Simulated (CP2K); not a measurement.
# C2H9BSi (BMe2(SiH3)), step by step

We compute a geometry optimisation (PM3), then a geometry optimisation of C2H9BSi (BMe2(SiH3)). 

Program for the calculation: CP2K 2026.2.

### Step 1. Starting point

The species is C2H9BSi (13 atoms), meant as a singlet with charge 0. As SMILES, `CB(C)[SiH3]`. Geometry: relaxed at GFN2-xTB. The run starts from this shape.

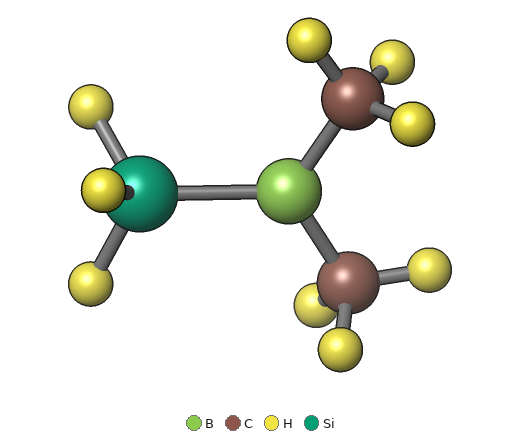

The structure, seen from a chosen angle (boron green, carbon brown, hydrogen yellow, silicon teal).

### Step 2. A geometry optimisation at PM3 (run 1)

The input, molecule.inp:

```
&GLOBAL
    PROJECT molecule
    RUN_TYPE GEO_OPT
    PRINT_LEVEL LOW
&END GLOBAL

&MOTION
    &GEO_OPT
        OPTIMIZER BFGS
        MAX_ITER 100
        MAX_FORCE 4.5E-04
        RMS_FORCE 3.0E-04
    &END GEO_OPT
    &PRINT
        &TRAJECTORY
            &EACH
                GEO_OPT 1
            &END EACH
        &END TRAJECTORY
        &FORCES ON
            &EACH
                GEO_OPT 1
            &END EACH
        &END FORCES
        &RESTART OFF
        &END RESTART
        &RESTART_HISTORY OFF
        &END RESTART_HISTORY
    &END PRINT
&END MOTION

&FORCE_EVAL
    METHOD QS
    &DFT
        CHARGE 0
        MULTIPLICITY 1
        &QS
            METHOD PM3
            EPS_DEFAULT 1.0E-10
            &SE
                &COULOMB
                    CUTOFF [angstrom] 50
                    RC_RANGE [angstrom] 0
                &END COULOMB
                &EXCHANGE
                    CUTOFF [angstrom] 50
                    RC_RANGE [angstrom] 0
                &END EXCHANGE
            &END SE
        &END QS
        &POISSON
            PERIODIC NONE
            POISSON_SOLVER ANALYTIC
        &END POISSON
        &SCF
            SCF_GUESS ATOMIC
            EPS_SCF 1.0E-07
            MAX_SCF 100
            ADDED_MOS 2
            &DIAGONALIZATION
                ALGORITHM STANDARD
            &END DIAGONALIZATION
            &MIXING
                METHOD DIRECT_P_MIXING
                ALPHA 0.4
            &END MIXING
        &END SCF
        &PRINT
            &MOMENTS
                PERIODIC F
                REFERENCE COM
                MAX_MOMENT 1
            &END MOMENTS
            &MULLIKEN OFF
            &END MULLIKEN
            &HIRSHFELD OFF
            &END HIRSHFELD
        &END PRINT
    &END DFT
    &SUBSYS
        &CELL
            ABC [angstrom] 19.9 20.9 18.3
            PERIODIC NONE
        &END CELL
        &COORD
            UNIT bohr
            B      0.1170874     0.2425463    -0.0167430
            C      3.0962785     0.3236345    -0.0563705
            H      3.9085961     2.1968255    -0.3172283
            H      3.8829337    -0.9146463    -1.5021055
            H      3.8195333    -0.4090123     1.7321986
            C     -1.3407040     2.8412221     0.0088628
            H     -0.9594517     3.8734283    -1.7359780
            H     -0.6546956     4.0638182     1.5210028
            H     -3.3824586     2.6967337     0.2003299
            Si    -1.6940261    -3.0060629     0.0286482
            H     -3.2478345    -3.3469884     2.3131193
            H     -0.0752678    -5.2665533    -0.0801622
            H     -3.4700096    -3.2948887    -2.0955362
        &END COORD
        &TOPOLOGY
            &CENTER_COORDINATES
            &END CENTER_COORDINATES
        &END TOPOLOGY
    &END SUBSYS
&END FORCE_EVAL
```

On the command line:

```sh
$ OMP_NUM_THREADS=1 cp2k.psmp -i molecule.inp > molecule.out 2>&1
```

What it wrote:

```text
CP2K| version string:                                       CP2K version 2026.2
[...]
 GLOBAL| Method name                                                        CP2K
[...]
 GLOBAL| Run type                                                        GEO_OPT
[...]
                             - Atoms:                                         13
[...]
                             - Spherical basis functions:                     25
[...]
 Number of electrons:                                                         24
[...]
     1 P_Mix/Diag. 0.40E+00    0.0     0.85810232       -12.2646797520 -1.23E+01
[...]
  *** SCF run converged in    23 steps ***
[...]
 ENERGY| Total FORCE_EVAL ( QS ) energy [hartree]            -18.604525729328916
[...]
 OPT| Step number                                                              0
[...]
 OPT| Total energy [hartree]                                      -18.6045257293
[...]
 OPT| Step number                                                             12
[...]
 OPT| Total energy [hartree]                                      -18.6109717285
[...]
 OPT| Step number                                                             13
[...]
 OPT| Total energy [hartree]                                      -18.6109725695
[...]
 ***                    GEOMETRY OPTIMIZATION COMPLETED                      ***
[...]
    10 DIIS/Diag.  0.97E-07    0.0     0.00000007       -18.6109725695  2.49E-14
  *** SCF run converged in    10 steps ***
  Core-core repulsion energy [eV]:                           1342.33359764465558
  Core Hamiltonian energy [eV]:                              -718.37468886402644
  Two-electron integral energy [eV]:                        -2260.77845462796313
  Electronic energy [eV]:                                   -1848.76391617800800
  Total energy [eV]:                                         -506.43031853335253
  Atomic reference energy [eV]:                               505.75770315849525
  Heat of formation [kcal/mol]:                               -15.51088025329122
[...]
 SE_DIPOLE| Moment [Debye]         -0.18377171      -0.38024868      -0.01971663
 SE_DIPOLE| Derivative [a.u.]       0.00000000       0.00000000       0.00000000
 ENERGY| Total FORCE_EVAL ( QS ) energy [hartree]            -18.610972569531171
[...]
```

Wall time 2.1 s (1 thread of Intel Xeon Platinum 8259CL at 2.50GHz (Skylake/Cascade Lake), shared host); peak memory 0.18 GiB.

Steps, from the record of the run:

| step | energy from the first frame kept (eV) | largest force (eV/Å) |
| --- | --- | --- |
| 1 | 0.0000 | 0.3963 |
| 2 | -0.0582 | 0.4851 |
| 3 | -0.0834 | 0.4541 |
| 4 | -0.0952 | 0.1536 |
| 5 | -0.1003 | 0.0821 |
| 6 | -0.1031 | 0.1392 |
| 7 | -0.1050 | 0.1043 |
| 8 | -0.1066 | 0.0668 |
| 9 | -0.1078 | 0.0773 |
| 10 | -0.1084 | 0.0532 |
| 11 | -0.1086 | 0.0189 |
| 12 | -0.1086 | 0.0074 |
| 13 | -0.1086 | 0.0107 |
| 14 | -0.1086 | 0.0107 |

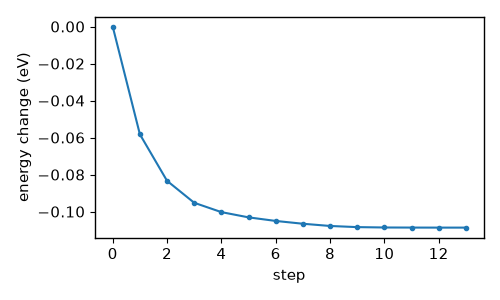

Energy along the run.

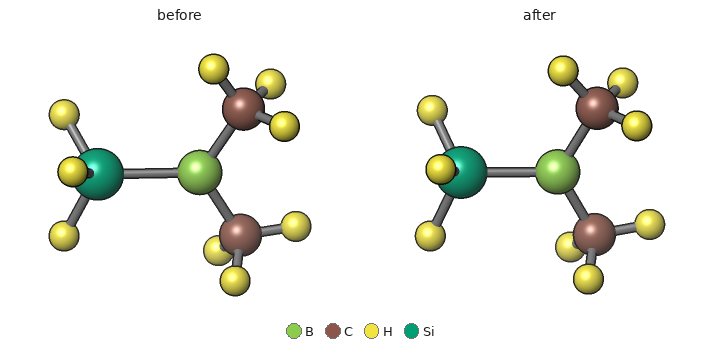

Before and after, at one scale.

After the run. Bond lengths: B1–C2 1.536 Å, B1–C6 1.536 Å, B1–Si10 1.862 Å, C2–H3 1.092 Å, C2–H4 1.092 Å, C2–H5 1.092 Å, C6–H7 1.093 Å, C6–H8 1.092 Å, C6–H9 1.091 Å, Si10–H11 1.488 Å, Si10–H12 1.489 Å, Si10–H13 1.488 Å. Some angles: C2–B1–C6 122.8°, C2–B1–Si10 118.9°, C6–B1–Si10 118.3°, B1–C2–H3 111.4°, B1–C2–H4 110.0°, B1–C2–H5 108.3°, B1–C6–H7 108.0°, B1–C6–H8 108.8°, B1–C6–H9 112.8°, B1–Si10–H11 109.3°.

### Step 3. A structure relaxation at PM3 (run 2)

The input, run.inp:

```
&GLOBAL
    PROJECT_NAME run
    RUN_TYPE GEO_OPT
    PRINT_LEVEL LOW
&END GLOBAL
&FORCE_EVAL
    METHOD QUICKSTEP
    &DFT
        &QS
            METHOD PM3
            EPS_DEFAULT 1.0E-10
            &SE
                &COULOMB
                    CUTOFF [angstrom] 50
                    RC_RANGE [angstrom] 0
                &END COULOMB
                &EXCHANGE
                    CUTOFF [angstrom] 50
                    RC_RANGE [angstrom] 0
                &END EXCHANGE
            &END SE
        &END QS
        &POISSON
            PERIODIC NONE
            POISSON_SOLVER ANALYTIC
        &END POISSON
        &SCF
            SCF_GUESS ATOMIC
            EPS_SCF 1.0E-07
            MAX_SCF 100
            ADDED_MOS 2
            &DIAGONALIZATION
                ALGORITHM STANDARD
            &END DIAGONALIZATION
            &MIXING
                METHOD DIRECT_P_MIXING
                ALPHA 0.4
            &END MIXING
        &END SCF
        &PRINT
            &MOMENTS
                PERIODIC F
                REFERENCE COM
                MAX_MOMENT 1
            &END MOMENTS
            &MULLIKEN OFF
            &END MULLIKEN
            &HIRSHFELD OFF
            &END HIRSHFELD
        &END PRINT
    &END DFT
    &SUBSYS
        &CELL
            ABC 20.1 19.9 20.8
            PERIODIC NONE
        &END CELL
        &COORD
            UNIT bohr
            B      0.1170874     0.2425463    -0.0167430
            C     -0.3240257    -1.6179892     2.2696423
            H     -1.4247779    -0.8358599     3.8231446
            H      1.4493935    -2.3245861     3.0429617
            H     -1.3246810    -3.2934695     1.5985987
            C     -1.3407040     2.8412221     0.0088628
            H     -0.9594517     3.8734283    -1.7359780
            H     -0.6546956     4.0638182     1.5210028
            H     -3.3824586     2.6967337     0.2003299
            Si     2.3927712    -0.6855152    -2.8088077
            H      1.0876772    -0.8402270    -5.2628154
            H      3.6773144    -3.1373573    -2.5251749
            H      4.4435719     1.1553408    -3.2027173
        &END COORD
        &TOPOLOGY
            &CENTER_COORDINATES
            &END CENTER_COORDINATES
        &END TOPOLOGY
    &END SUBSYS
&END FORCE_EVAL
&MOTION
    &GEO_OPT
        OPTIMIZER BFGS
        MAX_ITER 100
        MAX_FORCE 4.5E-04
        RMS_FORCE 3.0E-04
    &END GEO_OPT
    &PRINT
        &TRAJECTORY
            &EACH
                GEO_OPT 1
            &END EACH
        &END TRAJECTORY
        &FORCES ON
            &EACH
                GEO_OPT 1
            &END EACH
        &END FORCES
        &RESTART OFF
        &END RESTART
        &RESTART_HISTORY OFF
        &END RESTART_HISTORY
    &END PRINT
&END MOTION
```

On the command line:

```sh
$ OMP_NUM_THREADS=1 cp2k.psmp -i run.inp -o run.out
```

What it wrote:

```text
CP2K| version string:                                       CP2K version 2026.2
[...]
 GLOBAL| Method name                                                        CP2K
[...]
 GLOBAL| Run type                                                        GEO_OPT
[...]
                             - Atoms:                                         13
[...]
                             - Spherical basis functions:                     25
[...]
 Number of electrons:                                                         24
[...]
     1 P_Mix/Diag. 0.40E+00    0.0     0.84708668       -12.2645973071 -1.23E+01
[...]
  *** SCF run converged in    24 steps ***
[...]
 ENERGY| Total FORCE_EVAL ( QS ) energy [hartree]            -18.604004086634056
[...]
 OPT| Step number                                                              0
[...]
 OPT| Total energy [hartree]                                      -18.6040040866
[...]
 OPT| Step number                                                             11
[...]
 OPT| Total energy [hartree]                                      -18.6109761438
[...]
 OPT| Step number                                                             12
[...]
 OPT| Total energy [hartree]                                      -18.6109770187
[...]
 ***                    GEOMETRY OPTIMIZATION COMPLETED                      ***
[...]
    10 DIIS/Diag.  0.88E-07    0.0     0.00000003       -18.6109770187 -2.74E-13
  *** SCF run converged in    10 steps ***
  Core-core repulsion energy [eV]:                           1342.31442512704371
  Core Hamiltonian energy [eV]:                              -718.37168895677462
  Two-electron integral energy [eV]:                        -2260.74635154451653
  Electronic energy [eV]:                                   -1848.74486472903277
  Total energy [eV]:                                         -506.43043960198912
  Atomic reference energy [eV]:                               505.75770315849525
  Heat of formation [kcal/mol]:                               -15.51367216259770
[...]
 SE_DIPOLE| Moment [Debye]          0.28186983      -0.12230856      -0.29192222
 SE_DIPOLE| Derivative [a.u.]       0.00000000       0.00000000       0.00000000
 ENERGY| Total FORCE_EVAL ( QS ) energy [hartree]            -18.610977018721893
[...]
```

Run time: 2.1 s. Hardware: 1 thread of Intel Xeon Platinum 8259CL at 2.50GHz (Skylake/Cascade Lake), shared host; peak memory 0.19 GiB.

Steps, from the record of the run:

| step | energy from the first frame kept (eV) | largest force (eV/Å) |
| --- | --- | --- |
| 1 | 0.0000 | 0.4396 |
| 2 | -0.0513 | 0.4926 |
| 3 | -0.0926 | 0.5184 |
| 4 | -0.1012 | 0.2188 |
| 5 | -0.1056 | 0.0679 |
| 6 | -0.1067 | 0.0952 |
| 7 | -0.1081 | 0.0656 |
| 8 | -0.1088 | 0.0361 |
| 9 | -0.1096 | 0.0405 |
| 10 | -0.1100 | 0.0317 |
| 11 | -0.1101 | 0.0148 |
| 12 | -0.1101 | 0.0059 |
| 13 | -0.1101 | 0.0059 |

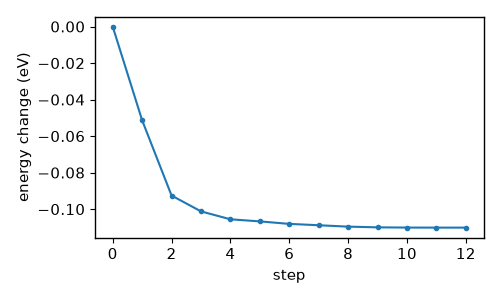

Energy along the run.

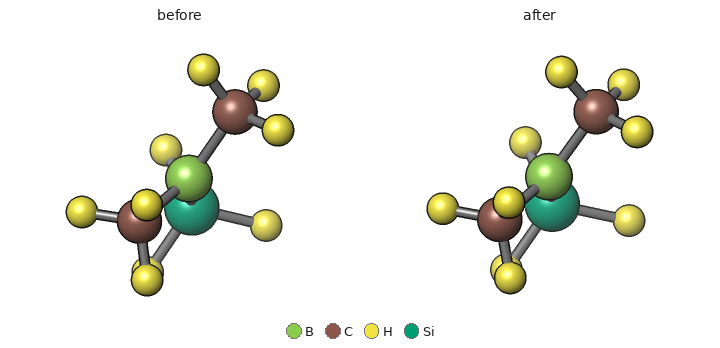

Before and after, at one scale.

After the run. Bond lengths: B1–C2 1.536 Å, B1–C6 1.536 Å, B1–Si10 1.862 Å, C2–H3 1.092 Å, C2–H4 1.092 Å, C2–H5 1.092 Å, C6–H7 1.091 Å, C6–H8 1.093 Å, C6–H9 1.092 Å, Si10–H11 1.488 Å, Si10–H12 1.489 Å, Si10–H13 1.488 Å. Some angles: C2–B1–C6 122.8°, C2–B1–Si10 119.2°, C6–B1–Si10 118.0°, B1–C2–H3 111.3°, B1–C2–H4 110.0°, B1–C2–H5 108.3°, B1–C6–H7 112.8°, B1–C6–H8 108.0°, B1–C6–H9 108.9°, B1–Si10–H11 109.2°.

### Step 4. Results

```
                           quantity           value
run 1, PM3: total energy at the end    -18.61097 Eh
          run 1, PM3: dipole moment          0.42 D
      run 1, PM3: heat of formation  -15.5 kcal/mol
run 2, PM3: total energy at the end    -18.61098 Eh
```

The optimisation (run 1, PM3) took 13 steps. The optimisation (run 2, PM3) took 12 steps.
